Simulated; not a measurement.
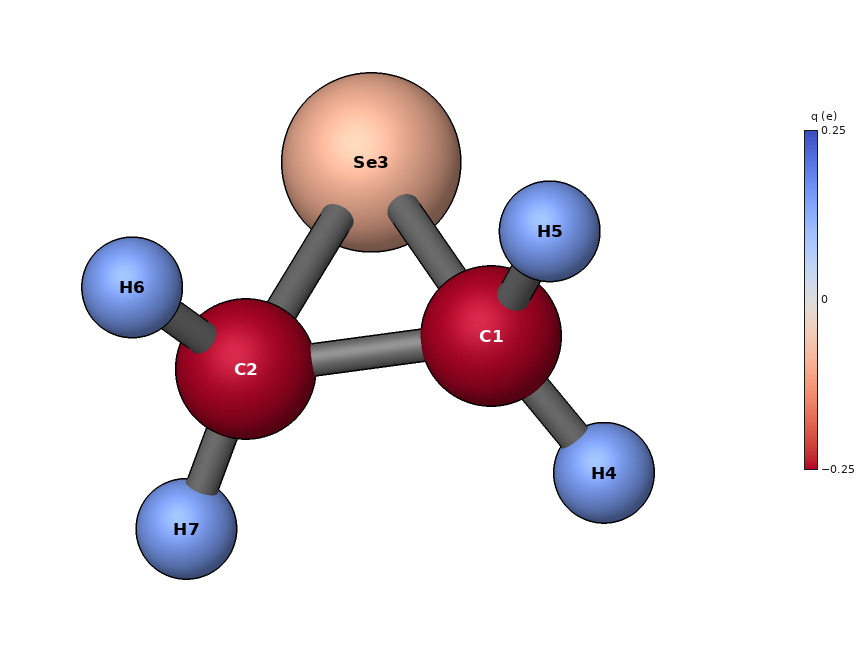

Atoms are coloured by their Mulliken charges. The geometry was computed by an optimisation with PBE0-D4/def2-TZVP. No frequency run is at hand to confirm it as a minimum. Level of theory: RKS PBE0-D4/def2-TZVP.

Give the Mulliken charges atom by atom.

```csv
atom,value (e)
C1,−0.25
C2,−0.25
Se3,−0.09
H4,0.15
H5,0.15
H6,0.15
H7,0.15
```

Mulliken values depend strongly on the basis set and can even reverse the polarity of a bond.

Cost: the run behind this (7 atoms in its input) took 16 s of wall time on 2 threads (processor not recorded). The program was a development build.
